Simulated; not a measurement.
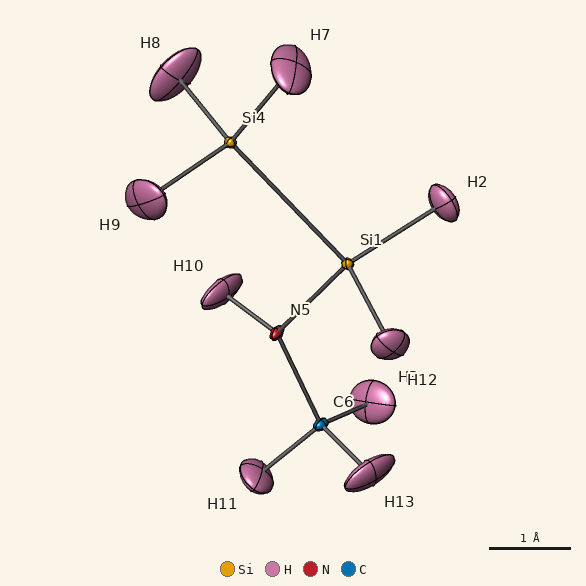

Displacement ellipsoids at the 50 % level, from the internal vibrations of the free molecule (harmonic, no overall translation or rotation; no half-axis is drawn under 0.075 Å). Vibrations computed with RKS PBE0-D4/def2-TZVP. Temperature: 0 K (zero-point motion alone).

Question: Which atom has the largest mean-square displacement?

Answer: H7, with U_eq = 0.0390 Å².

Question: Does H8 move more along its bond or across it?

Answer: Across it: the root-mean-square amplitude is 0.089 Å along the bond and up to 0.273 Å across, since bending and torsion are softer than stretching.

List U_eq and the three principal root-mean-square amplitudes for each kind of atom.

```
atom  U_eq (Å²)   rms amplitudes (Å)
 Si1     0.0013  0.027, 0.034, 0.044
  H2     0.0205  0.094, 0.156, 0.168
  H3     0.0202  0.093, 0.153, 0.169
 Si4    0.00093  0.024, 0.026, 0.040
  N5     0.0033  0.043, 0.045, 0.078
  C6     0.0032  0.047, 0.052, 0.069
  H7     0.0390  0.092, 0.178, 0.277
  H8     0.0379  0.088, 0.177, 0.273
  H9     0.0350  0.089, 0.178, 0.256
 H10     0.0260  0.078, 0.130, 0.234
 H11     0.0266  0.085, 0.155, 0.221
 H12     0.0305  0.088, 0.174, 0.232
 H13     0.0297  0.084, 0.147, 0.246
```

Time and hardware: the PBE0-D4/def2-TZVP vibrational analysis behind this (13 atoms in its input) took 89 s of wall time on 8 threads of Arm Neoverse V1. Launch command: `dft run in.yaml --threads 8 --pin off --events-out ev --progress --plain --max-ram 19148MiB`. The host was shared with other jobs. The program was a development build.
